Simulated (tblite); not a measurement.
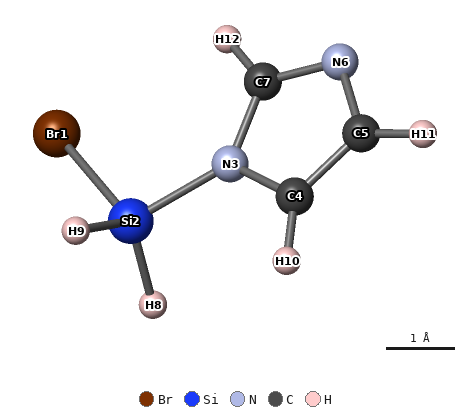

*The starting structure (ball-and-stick view, seen at a tilt; atoms are numbered from 1 in the order of the input).*

Molecular dynamics, with input and output: C3H5BrN2Si (part 1 of 2)

- system: C3H5BrN2Si, SMILES Br[SiH2]n1ccnc1
- method: GFN2-xTB Langevin dynamics, gas phase (tblite 0.8.0)

The program's output
```
t/fs     T/K      E/eV
    0.0   523.0   -563.53342
   25.0   443.6   -563.09804
   50.0   578.7   -562.78497
   75.0   716.9   -562.85352
  100.0   474.1   -562.52574
  125.0   602.8   -562.51854
  150.0   877.6   -562.72285
  175.0   493.8   -562.36161
  200.0   460.2   -562.45319
  225.0   872.5   -562.51772
  250.0   760.9   -562.72425
  275.0   678.1   -562.82313
  300.0   972.0   -562.86796
  325.0   633.7   -562.19120
  350.0   799.7   -562.49647
  375.0   933.0   -562.38410
  400.0   843.2   -562.32666
  425.0   648.7   -562.20511
  450.0   849.9   -561.31279
  475.0  1299.1   -561.80933
  500.0  1066.8   -561.81142
  525.0  1069.4   -562.05210
  550.0   769.9   -561.35535
  575.0  1181.9   -562.45101
  600.0   838.8   -562.36379
  625.0   931.4   -562.71819
  650.0   836.1   -562.38990
  675.0   878.9   -562.22287
  700.0  1104.4   -562.36802
  725.0   824.0   -562.33398
  750.0   824.6   -562.42441
  775.0   733.1   -562.48759
  800.0   596.4   -562.31444
  825.0   784.9   -562.66668
  850.0   587.9   -562.32904
  875.0   685.4   -562.41582
  900.0   631.3   -562.62948
  925.0   539.1   -562.36340
  950.0   837.8   -562.71506
  975.0   884.3   -562.66855
 1000.0   961.1   -562.81921
```

Trajectory as extended XYZ (Å, eV, eV/Å), 41 frames, from step=0 to step=40
```
12
Properties=species:S:1:pos:R:3:forces:R:3 step=0 time_fs=0.0 energy=-563.53342 temperature=523.0
Br   -2.7747    1.6212   -0.6634   -0.0036   0.0006  -0.0037
Si   -1.8263   -0.1912    0.1462    0.0024  -0.0030   0.0035
N    -0.1102    0.0382   -0.0221   -0.0003   0.0013   0.0015
C     0.8344   -0.8795    0.3835    0.0043  -0.0047   0.0012
C     2.0500   -0.3490    0.0986    0.0023  -0.0055  -0.0045
N     1.8910    0.8792   -0.4759    0.0006   0.0000  -0.0047
C     0.6172    1.0811   -0.5348   -0.0012   0.0036  -0.0012
H    -2.2460   -1.3179   -0.6698    0.0013   0.0042  -0.0069
H    -2.1613   -0.2747    1.5574   -0.0049   0.0030   0.0070
H     0.5454   -1.8088    0.8299    0.0031  -0.0016   0.0009
H     3.0259   -0.7595    0.2618   -0.0016   0.0015   0.0046
H     0.1559    1.9604   -0.9373   -0.0025   0.0005   0.0024
12
Properties=species:S:1:pos:R:3:forces:R:3 step=1 time_fs=25.0 energy=-563.09804 temperature=443.6
Br   -2.7627    1.6319   -0.6213   -0.1212  -0.1467   0.0577
Si   -1.8532   -0.2592    0.0524    0.3392   0.2034   1.4117
N    -0.1422    0.1519    0.0127    0.5261   0.1113  -1.1447
C     0.7535   -0.7560    0.5091    0.6162  -0.1276   0.6409
C     2.0024   -0.3323    0.1868   -1.3507   0.5336  -0.2859
N     1.9635    0.7952   -0.5768   -1.4408  -0.3722  -0.0800
C     0.6908    1.0338   -0.7140   -0.6710   0.5374  -0.3700
H    -2.1931   -1.3535   -0.8331   -0.0196   0.0382  -0.0983
H    -2.1559   -0.5976    1.5599    0.1956   0.4589  -1.5040
H     0.5345   -1.6068    1.1375   -0.3658   0.3220  -0.2188
H     2.8618   -0.8225    0.4299    2.0661  -0.8245   0.4838
H     0.3017    1.8055   -1.4168    0.2259  -0.7337   1.1078
12
Properties=species:S:1:pos:R:3:forces:R:3 step=2 time_fs=50.0 energy=-562.78497 temperature=578.7
Br   -2.7925    1.5994   -0.5892   -0.7502   1.4316  -0.4744
Si   -1.7756   -0.1505    0.0285   -0.2846  -1.9548  -0.0772
N    -0.0921    0.0720   -0.0234   -0.0405   3.0059  -0.8852
C     0.7967   -0.5883    0.7503    0.6692  -1.1873  -0.1880
C     2.0148   -0.2692    0.2511    2.4201  -0.3873  -0.8867
N     1.9061    0.6457   -0.7930   -1.0814   0.5212   1.3235
C     0.6336    1.0003   -0.8755    2.2123  -4.6051   2.5625
H    -2.0547   -1.2202   -0.9484   -0.0807   0.2154   0.1595
H    -2.1521   -0.5281    1.3612   -0.1658   0.0097   0.3853
H     0.5034   -1.3814    1.4664    0.1934   1.0132  -0.6891
H     3.0594   -0.7210    0.4796   -2.0917   1.0308  -0.2836
H     0.2897    1.7272   -1.5112   -1.0002   0.9066  -0.9465
12
Properties=species:S:1:pos:R:3:forces:R:3 step=3 time_fs=75.0 energy=-562.85352 temperature=716.9
Br   -2.8569    1.6344   -0.6211    0.4284  -0.5337   0.1825
Si   -1.7667   -0.1973    0.0914    0.9416   1.9760   0.4355
N    -0.0384    0.1773    0.1720   -0.1528   0.3898  -3.5266
C     0.9627   -0.4702    0.8180    0.7417   0.1352   0.5878
C     2.1772   -0.2380    0.2299   -1.3708   1.2517  -0.9838
N     1.9375    0.5735   -0.8868   -2.5520  -1.3822   0.2367
C     0.5934    0.6766   -0.9964    2.9648   0.3240   1.0916
H    -2.1033   -1.2424   -0.7494   -0.3296  -1.2993  -1.2294
H    -2.0923   -0.4045    1.4433   -0.4096  -0.1219   1.1308
H     0.6456   -0.9146    1.7175    0.2710  -0.6522   0.8016
H     3.1790   -0.5601    0.4448   -0.2788   0.0883   0.1677
H     0.2079    1.1490   -1.9062   -0.2537  -0.1758   1.1057
12
Properties=species:S:1:pos:R:3:forces:R:3 step=4 time_fs=100.0 energy=-562.52574 temperature=474.1
Br   -2.9384    1.6576   -0.6563    0.9952  -1.2207   0.5507
Si   -1.6771   -0.2136    0.1737   -1.8516   0.7901   1.0647
N     0.0217   -0.0037    0.1503    0.6288   2.0073  -1.6104
C     1.0697   -0.3365    0.9145    2.4296  -0.4520   0.4761
C     2.2616   -0.0932    0.2286   -3.3451  -0.0854  -0.6122
N     1.9318    0.4095   -1.0207   -1.6426   0.8344   1.9179
C     0.6296    0.5933   -0.9298    0.9989  -0.0494  -2.0762
H    -2.0143   -1.2666   -0.7920   -0.0036   0.2010   0.3206
H    -2.0251   -0.1958    1.6969    0.1981  -0.1399  -1.4824
H     0.8524   -0.6294    1.9028    0.2604  -0.5736   0.7069
H     3.2544   -0.0616    0.4794    1.6544  -0.5318   0.7484
H     0.1562    1.2741   -1.6292   -0.3223  -0.7801  -0.0042
12
Properties=species:S:1:pos:R:3:forces:R:3 step=5 time_fs=125.0 energy=-562.51854 temperature=602.8
Br   -2.9950    1.5961   -0.6561    0.6836  -0.4521   0.4977
Si   -1.6993   -0.0797    0.1999    0.2859  -0.1802   1.1453
N     0.1082    0.0646    0.0862   -0.9895  -0.7302   1.5510
C     1.1384   -0.1444    1.0321    0.2638  -0.3472  -0.3349
C     2.2827    0.0474    0.2719    0.9207   0.2352   1.0356
N     2.0223    0.4500   -1.0128   -0.7503  -1.5337   1.0073
C     0.7357    0.2965   -1.0816    0.7732   0.9663   0.2622
H    -1.9484   -1.0893   -0.8231   -0.0862  -0.0840   0.2195
H    -2.1545   -0.3480    1.7584    0.6786   0.4514  -1.9709
H     0.9591   -0.5402    2.1000    0.2877   0.9695  -2.1661
H     3.3546   -0.0862    0.4900   -0.9353   0.2210   0.3844
H     0.2232    0.3374   -1.9702   -1.1323   0.4840  -1.6311
12
Properties=species:S:1:pos:R:3:forces:R:3 step=6 time_fs=150.0 energy=-562.72285 temperature=877.6
Br   -2.9896    1.5078   -0.6657   -0.5024   0.8829  -0.6883
Si   -1.6699    0.0564    0.1751    0.4777  -2.7579  -1.5557
N     0.0543    0.0292   -0.0098    1.3004   0.9194   0.7676
C     1.0179    0.0455    1.0441    0.9606   0.4746  -2.0416
C     2.2334    0.2610    0.3968   -0.7590  -0.8053   2.1684
N     2.0418    0.2807   -0.9171    2.9973   1.2773  -1.2667
C     0.8158    0.2853   -1.1274   -3.3788  -0.7115  -1.5317
H    -2.0936   -1.3367   -0.2972    0.1596   1.0909   0.1874
H    -1.6560    0.2347    1.5238   -0.4554   0.3727   2.7468
H     0.8613   -0.0784    2.0877   -0.5253  -0.0451   0.0424
H     3.2388    0.4151    0.7640   -0.3803  -0.3082   0.2240
H     0.3867    0.4353   -2.1359    0.1055  -0.3898   0.9475
12
Properties=species:S:1:pos:R:3:forces:R:3 step=7 time_fs=175.0 energy=-562.36161 temperature=493.8
Br   -3.0079    1.4664   -0.6816    0.6644  -0.3243   0.0947
Si   -1.5647   -0.0205    0.3141   -3.8119   0.3054   0.7940
N     0.0392    0.2349   -0.1683    0.8839  -1.0523   1.2977
C     0.9015    0.1533    0.9287    0.5544   0.5793   0.9263
C     2.1823    0.2884    0.4847   -2.1532   0.0783  -0.2201
N     2.0820    0.4298   -0.8618    3.3921  -1.0123  -0.8309
C     0.9056    0.2009   -1.2319   -2.0576   1.0042  -1.4970
H    -2.2230   -1.2689   -0.1903    0.7036   0.4329   0.3620
H    -2.1015    0.3656    1.8261    1.1386  -0.6150  -1.6678
H     0.6230    0.1265    1.9776   -0.3724  -0.0707  -0.5623
H     3.0473    0.1598    1.0563    0.9847   0.3145   0.1805
H     0.5979    0.1160   -2.2926    0.0734   0.3600   1.1229
12
Properties=species:S:1:pos:R:3:forces:R:3 step=8 time_fs=200.0 energy=-562.45319 temperature=460.2
Br   -2.9922    1.4634   -0.6834    0.3062  -0.4166   0.2511
Si   -1.7191   -0.1040    0.2403    2.2341   0.7262   0.6009
N     0.0793    0.2508   -0.0778   -1.3994   0.3279  -0.7949
C     0.9207    0.2488    0.9933   -0.4320  -0.2724  -0.4451
C     2.1470    0.3657    0.4796    3.8988  -0.9466   2.3160
N     2.2010    0.2835   -0.8899   -1.1563   1.7981   0.9534
C     0.9424    0.4081   -1.1880   -1.5764  -1.2479   0.7675
H    -1.8396   -1.4206   -0.2959   -0.4082  -0.3920  -0.4055
H    -1.6861   -0.1488    1.7571   -0.3956   0.2881  -1.0615
H     0.6190   -0.0435    1.9623   -0.1875   0.3764   0.5484
H     3.0360    0.3910    1.2624   -1.3230  -0.1284  -2.3042
H     0.4258    0.4817   -2.1202    0.4392  -0.1128  -0.4259
12
Properties=species:S:1:pos:R:3:forces:R:3 step=9 time_fs=225.0 energy=-562.51772 temperature=872.5
Br   -2.9270    1.4604   -0.6973    0.1469   0.3653  -0.6816
Si   -1.6715   -0.2000    0.1352   -0.6823   0.3992  -0.6751
N     0.0371    0.2710    0.1198   -1.6888  -0.1577  -1.9029
C     0.9904    0.2560    1.1093   -0.1954  -0.4293  -1.6831
C     2.1739    0.2740    0.4576    0.0318   0.8853  -0.2745
N     1.9759    0.5025   -0.8731    0.3726  -1.0414  -0.5933
C     0.7143    0.4083   -1.0921   -0.9848   0.4794  -0.4502
H    -2.2233   -1.3122   -0.7511    0.9424   0.5750   0.7936
H    -2.3444    0.0819    1.3778    0.5402  -0.7655   0.8378
H     0.5406    0.4310    2.0137    0.0539  -0.2841   2.1951
H     3.1736    0.1496    0.7517    0.7038   0.1942   0.6636
H     0.2078    0.5292   -2.1039    0.7595  -0.2203   1.7705
12
Properties=species:S:1:pos:R:3:forces:R:3 step=10 time_fs=250.0 energy=-562.72425 temperature=760.9
Br   -2.8071    1.5234   -0.6950   -0.3454   0.4830  -0.1089
Si   -1.7335   -0.1953    0.0290   -0.4806  -2.1860   1.6449
N    -0.0860    0.1851    0.2570   -1.4699   0.4886  -3.5405
C     0.9096    0.0793    1.0851    1.5690  -0.6426   3.4964
C     2.0672    0.3330    0.4348    1.0447  -0.6257   0.2037
N     1.7940    0.4340   -0.8861    2.1333   0.9332   0.1015
C     0.5429    0.3983   -0.9560   -1.7878   0.2268  -1.6513
H    -1.7524   -1.2875   -0.9655   -0.2350   0.3971   0.1816
H    -2.0632   -0.7797    1.4263   -0.1053   0.6975  -1.1568
H     0.6960   -0.3186    2.0726    0.3183   0.5920  -0.0192
H     3.0856    0.4281    0.7431    0.0267  -0.2137   0.3618
H     0.1273    0.5489   -1.9446   -0.6679  -0.1503   0.4868
12
Properties=species:S:1:pos:R:3:forces:R:3 step=11 time_fs=275.0 energy=-562.82313 temperature=678.1
Br   -2.7523    1.6366   -0.6863    0.2847  -0.5809   0.1843
Si   -1.8662   -0.3482    0.0620    1.1816   1.7615  -1.0865
N    -0.1004   -0.0157    0.1595   -1.0906   0.9722  -0.7242
C     0.9156   -0.0543    1.0665    0.0681  -0.9303  -0.3266
C     2.0869    0.1337    0.4157    1.7728   0.1143   0.8554
N     1.8214    0.5222   -0.8684   -0.2240  -0.3420   0.4498
C     0.5295    0.4625   -0.9517    0.8409  -0.6909  -0.3963
H    -2.0978   -1.1840   -1.0855    0.0697  -0.3877  -0.0043
H    -2.5629   -0.4095    1.2725   -0.2939  -0.4153   1.1838
H     0.6295   -0.2735    2.0277    0.0060  -0.5893   1.9429
H     3.1433   -0.0413    0.8299   -1.8638   0.6770  -0.8030
H     0.0348    0.5714   -1.8555   -0.7516   0.4113  -1.2753
12
Properties=species:S:1:pos:R:3:forces:R:3 step=12 time_fs=300.0 energy=-562.86796 temperature=972.0
Br   -2.7122    1.6930   -0.7091    0.2521  -1.1238   0.3169
Si   -1.8882   -0.2634    0.1528    0.8343   0.8611   0.5544
N    -0.1472   -0.0993    0.0283    0.3456  -0.7177   0.5890
C     0.8658   -0.4404    1.0042   -1.3330   0.2104  -0.2293
C     1.9981    0.0816    0.4842    0.1045  -0.6604  -0.4588
N     1.7771    0.5389   -0.7847    1.1556   0.8292  -0.2792
C     0.5224    0.4461   -1.0522    0.1666  -0.1235   1.5312
H    -2.1305   -1.5673   -0.3940   -0.5648  -0.1365  -0.4450
H    -1.9664   -0.1955    1.6031   -0.5317   0.0782   0.0261
H     0.7542   -1.0346    1.9703   -0.4045   1.2156  -1.7488
H     2.9782    0.0838    0.9218    0.0200   0.0042  -0.1778
H     0.0711    0.8868   -1.9288   -0.0450  -0.4369   0.3214
12
Properties=species:S:1:pos:R:3:forces:R:3 step=13 time_fs=325.0 energy=-562.19120 temperature=633.7
Br   -2.6665    1.6845   -0.7217   -0.0916   0.7630  -0.0735
Si   -1.9189   -0.0498    0.3723    0.4643  -0.5066   0.4562
N    -0.2357   -0.2656   -0.1852    2.0123  -0.3576   2.2586
C     0.7742   -0.6285    0.8157    0.4793  -1.6096   1.0321
C     1.9561   -0.0571    0.4859   -1.0924   0.2395  -2.3186
N     1.8021    0.6033   -0.7314   -1.3465  -0.2602  -0.2831
C     0.5481    0.4578   -1.0912    0.3722  -0.0224   0.7099
H    -2.7396   -1.0146   -0.3422    0.1263  -0.4516   0.3122
H    -2.1290    0.0823    1.8994    0.3774  -0.0523  -1.4650
H     0.9644   -1.4748    1.6469   -2.0284   1.9139  -1.7673
H     2.9386   -0.2398    0.8374    0.2521   0.2161   0.4542
H     0.0848    0.7622   -2.0342    0.4749   0.1279   0.6842
12
Properties=species:S:1:pos:R:3:forces:R:3 step=14 time_fs=350.0 energy=-562.49647 temperature=799.7
Br   -2.6387    1.7324   -0.7028   -0.1409  -0.2964   0.0919
Si   -1.7975    0.0581    0.4952   -0.9442   2.0115   1.2923
N    -0.3073   -0.2853   -0.2081    2.4607  -2.8846   2.5921
C     0.7020   -0.8516    0.6831   -0.0027   2.1066  -2.3981
C     1.8871   -0.3303    0.2605   -0.0922   1.4156  -0.3587
N     1.7232    0.5474   -0.8232   -3.2443  -2.3670   0.2646
C     0.3972    0.3903   -1.0629    2.0338   3.7788  -2.4907
H    -2.5683   -1.1155    0.4158   -0.7007  -0.7971   0.0375
H    -1.5542    0.7690    1.8200   -0.2566  -0.6521  -0.7740
H     0.4632   -1.2938    1.5749   -0.5439  -1.1682   1.3298
H     2.8549   -0.3204    0.7456   -0.2731  -0.4361  -0.2071
H    -0.2546    0.9717   -1.7991    1.7044  -0.7109   0.6204
12
Properties=species:S:1:pos:R:3:forces:R:3 step=15 time_fs=375.0 energy=-562.38410 temperature=933.0
Br   -2.6351    1.7896   -0.6869    0.2397  -0.1711   0.3937
Si   -1.7721    0.1808    0.6122   -2.0377  -1.0914  -1.0817
N    -0.3165   -0.3303   -0.1947    1.3961  -1.6997   3.4595
C     0.7325   -0.9414    0.6642    0.6123   5.0088  -5.3723
C     1.9068   -0.4519    0.1220   -0.5172  -1.4882   0.8334
N     1.7007    0.2702   -0.9986   -2.5811   0.7694   0.0659
C     0.3627    0.3777   -1.0729    2.2876   0.2099  -1.4844
H    -2.9475   -0.8476    0.5094    1.2702   0.6352  -0.0393
H    -1.6975    0.5116    1.9927    0.3744   0.4248   0.4907
H     0.4116   -1.5951    1.2935   -1.2796  -3.4338   3.7393
H     2.9066   -0.6738    0.4935   -0.4220   0.1517  -0.3134
H    -0.2799    0.7870   -1.8187    0.6575   0.6843  -0.6915
12
Properties=species:S:1:pos:R:3:forces:R:3 step=16 time_fs=400.0 energy=-562.32666 temperature=843.2
Br   -2.5612    1.8251   -0.6357   -0.5334   0.6523  -0.7159
Si   -1.9138    0.1600    0.6079    0.0047  -0.9020  -0.9634
N    -0.3420   -0.2344   -0.0682    2.4484  -0.5068  -0.2123
C     0.7500   -0.8881    0.6692   -2.9458   0.1909   1.2730
C     1.8611   -0.6196   -0.0598    0.9773  -1.7787   2.3103
N     1.6021    0.1135   -1.1085    0.0934   1.2212  -2.7933
C     0.3483    0.3362   -1.2098   -1.5638  -0.4044   2.0379
H    -3.0026   -0.8887    0.3046    1.0643   0.7488   0.6202
H    -1.4531    0.9833    1.6849   -0.2634  -0.2234   1.0416
H     0.4906   -1.4027    1.7691    0.7901   1.3533  -3.2524
H     2.8753   -0.9796    0.1027   -0.3914   0.2157   0.1267
H    -0.1568    0.9622   -1.9480    0.3195  -0.5670   0.5276
12
Properties=species:S:1:pos:R:3:forces:R:3 step=17 time_fs=425.0 energy=-562.20511 temperature=648.7
Br   -2.5148    1.8477   -0.5545   -0.4264   0.1149   0.1503
Si   -1.8672    0.0780    0.5544   -2.9416   0.1161   1.2069
N    -0.3853   -0.1704   -0.0862    5.2276  -1.0289  -1.6599
C     0.6868   -0.8211    0.5684   -1.9270  -0.3429   1.5770
C     1.7993   -0.5944   -0.1876    1.2619  -1.9140   4.1802
N     1.4794    0.0796   -1.2452    3.0477   1.2302  -3.0482
C     0.2682    0.3269   -1.2530   -2.6707  -0.6733   2.6295
H    -2.5777   -1.1522    0.4810   -0.8827  -0.8398  -1.0954
H    -2.0106    0.0122    1.9749    0.4300   1.1050   0.9343
H     0.4280   -1.3801    1.5599    0.8184   1.1772  -2.0953
H     2.8103   -0.7376    0.2402   -0.6798  -0.1979  -1.0381
H    -0.2027    0.9548   -1.8926   -1.2573   1.2535  -1.7412
12
Properties=species:S:1:pos:R:3:forces:R:3 step=18 time_fs=450.0 energy=-561.31279 temperature=849.9
Br   -2.5291    1.8694   -0.4495   -0.3294   0.3312   0.2381
Si   -1.9746   -0.0645    0.5142   -0.6756  -0.2486  -3.6632
N    -0.3599   -0.1397   -0.1160    4.5471  -0.3352  -1.4625
C     0.8047   -0.6825    0.5630   -0.2680   2.8555  -5.9984
C     1.9246   -0.5075   -0.2875   -4.3967  -0.2826   3.3670
N     1.5073    0.0646   -1.4019    3.9476  -0.1129  -2.2866
C     0.3187    0.2894   -1.3634   -7.7843   0.3816   0.0793
H    -2.8970   -0.9271   -0.4775    0.9410   0.4594   1.5909
H    -1.5598    0.1714    1.8118   -0.3211   0.0431   1.9766
H     0.5337   -1.0544    1.4160   -0.3650  -2.0668   4.5509
H     2.6419   -1.1955   -0.1964    3.2628  -1.2809   0.1888
H    -0.3960    0.5043   -2.2290    1.4416   0.2563   1.4190
12
Properties=species:S:1:pos:R:3:forces:R:3 step=19 time_fs=475.0 energy=-561.80933 temperature=1299.1
Br   -2.5664    1.8984   -0.3036   -0.1335   0.2733  -0.4790
Si   -1.9134   -0.1215    0.2880   -1.1863   0.1287   1.4592
N    -0.2612   -0.1903   -0.1564    2.1211   0.1318  -1.9401
C     0.9171   -0.6510    0.5083   -3.8582   1.5267   1.5168
C     1.9081   -0.5157   -0.3990    2.0284   0.4656   2.7040
N     1.4816   -0.0147   -1.5454    1.4227   0.6918  -2.0587
C     0.2623    0.2177   -1.4818   -3.5364   0.6375   2.2534
H    -2.7144   -1.1722   -0.3668    0.2911   0.3353   0.1667
H    -2.3014    0.1280    1.7800    0.7159  -0.7157  -1.1385
H     0.5915   -0.6020    1.6172    1.6922  -0.9788  -1.7947
H     2.8952   -0.1760   -0.0939    0.2747  -1.3736  -0.3652
H    -0.2975    1.0021   -1.9965    0.1683  -1.1226  -0.3240
12
Properties=species:S:1:pos:R:3:forces:R:3 step=20 time_fs=500.0 energy=-561.81142 temperature=1066.8
Br   -2.5808    1.9165   -0.1806    0.0103  -0.2002   0.3013
Si   -1.8818   -0.1614    0.2075   -0.5141  -0.2427   1.9814
N    -0.2447   -0.1396   -0.2157    2.2143   0.2339  -3.2659
C     0.9321   -0.6285    0.3486   -5.7231  -1.9638   5.2227
C     1.8679   -0.4527   -0.4840    8.4536  -2.1217  -2.3318
N     1.5094    0.0601   -1.6572   -2.8548   0.5566  -1.0854
C     0.1992    0.2044   -1.5525    4.2093  -1.1556   5.3945
H    -2.6961   -0.9191   -0.6764   -0.3728  -0.4706  -0.4319
H    -1.7687   -0.7984    1.6303   -0.4031   0.8621  -1.1708
H     0.6975   -1.2594    1.2765    1.1243   1.3670  -1.1948
H     3.0040   -0.9695   -0.4751   -2.8409   1.7421   0.3659
H    -0.4325    0.3616   -2.2635   -3.3028   1.3930  -3.7852
12
Properties=species:S:1:pos:R:3:forces:R:3 step=21 time_fs=525.0 energy=-562.05210 temperature=1069.4
Br   -2.5604    1.9028   -0.0613    0.1310  -0.1648   0.4017
Si   -1.9491   -0.2591    0.1797    0.1739   1.4784  -2.9072
N    -0.2558   -0.1997   -0.3729    0.4937   1.0071  -2.0232
C     0.9418   -0.6036    0.2233   -2.4532   0.1360   0.2440
C     1.9196   -0.4153   -0.6225    3.2791   0.6144  -2.0242
N     1.4903    0.0972   -1.7997   -2.8649   0.8965  -0.3243
C     0.1913    0.2845   -1.6203   -0.8368   1.3742  -0.9096
H    -2.9670   -0.6848   -0.8284    0.7240  -0.4726   0.6193
H    -1.6636   -0.6771    1.4548   -0.1304  -0.6954   2.0794
H     0.9249   -0.5423    1.2340    0.1822  -0.9188   2.6766
H     3.0114   -0.4179   -0.6159   -0.5295  -0.6189   0.6955
H    -0.5093    1.0676   -2.2710    1.8307  -2.6362   1.4722
```

The tblite run behind this (12 atoms in its input) took 49 s (wall time) on one thread (processor not recorded).
